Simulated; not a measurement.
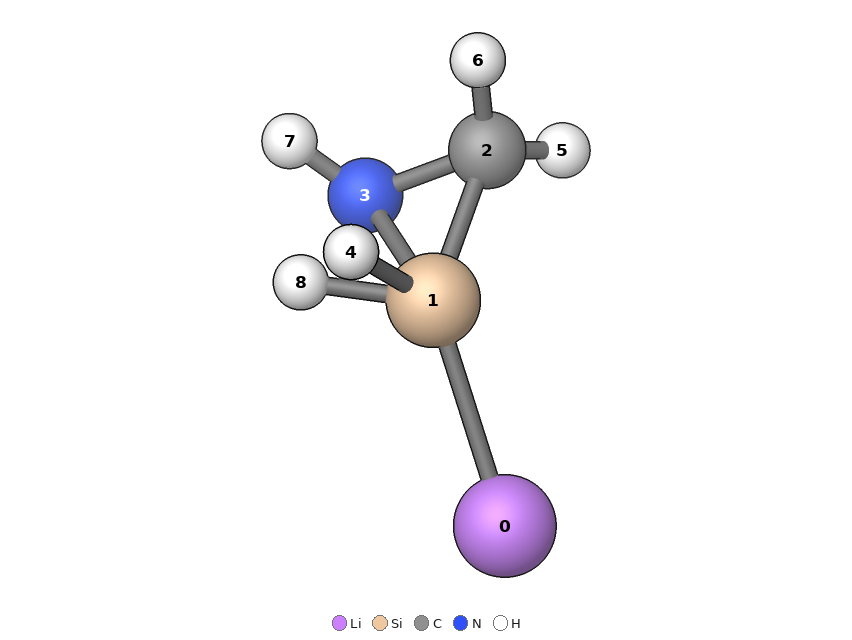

Starting geometry of the run. Atoms are numbered from 0, in the order of the input.

Input file:

```yaml
crystal:
  periodic: [false, false, false]
  atoms:
    - {symbol: Li, position_ang: [-2.049262, 1.111021, -2.427007]}
    - {symbol: Si, position_ang: [-0.081355, 0.681016, -0.890004]}
    - {symbol: C, position_ang: [0.000160, 0.319358, 0.945239]}
    - {symbol: N, position_ang: [0.193851, -0.916560, 0.119471]}
    - {symbol: H, position_ang: [1.358487, 0.920124, -1.208777]}
    - {symbol: H, position_ang: [-0.905375, 0.271270, 1.539795]}
    - {symbol: H, position_ang: [0.875038, 0.568083, 1.534249]}
    - {symbol: H, position_ang: [1.120595, -1.321368, 0.161173]}
    - {symbol: H, position_ang: [0.870090, -0.252110, -1.380340]}
basis:
  gaussian: {orbitals: def2-SVP}
total_charge: 1
hamiltonian: {xc: pbe, dispersion: d4}
relax: {f_tol: 0.03, max_steps: 250}
```

Command:

```sh
dft run in.yaml --threads 2 --pin off --events-out ev --progress --plain --max-ram 4352MiB
```

Output (its end):

```
952 factors; their error is unknown
mean field -10671.86779297 eV, -392.1839077398 hartree, gradient 1.7e-5 eV, S^2 0.000000; 1 other end points of the search recorded, 0 dependent functions left out
the calculation of the forces begins
reference -10671.86785443 eV, -392.1839099986 hartree; 17, 17 occupied and 63, 63 virtual orbitals, 952 factors
Total energy: -10672.00273079 eV, -392.1888666134 hartree
Atom 0 at    -2.201155     0.294392    -2.645540 Å, force     0.000661     0.000134     0.000502 eV/Å
Atom 1 at     0.069201     0.491845    -1.461522 Å, force     0.000636    -0.000995    -0.001099 eV/Å
Atom 2 at     0.360155     0.103677     1.402277 Å, force    -0.003189     0.002630    -0.001077 eV/Å
Atom 3 at     0.251921    -0.389038     0.213437 Å, force     0.001247    -0.008664    -0.000177 eV/Å
Atom 4 at     0.589312     1.836882    -1.003904 Å, force    -0.001381     0.000680    -0.000030 eV/Å
Atom 5 at     0.406484     1.199441     1.529215 Å, force     0.001854     0.001594     0.002283 eV/Å
Atom 6 at     0.407976    -0.550602     2.290176 Å, force     0.001599     0.000370     0.002656 eV/Å
Atom 7 at     0.235891    -1.422000     0.174594 Å, force    -0.001630     0.004078    -0.003668 eV/Å
Atom 8 at     1.262446    -0.183763    -2.104934 Å, force     0.000203     0.000172     0.000610 eV/Å
Dipole moment:    -1.406606    -0.285003    -0.515545 e Å
```

Timing: the run behind this (9 atoms in its input) took 44 s on 2 threads of Arm Neoverse V2. The host was shared, so the time is rough. The program was a development build.
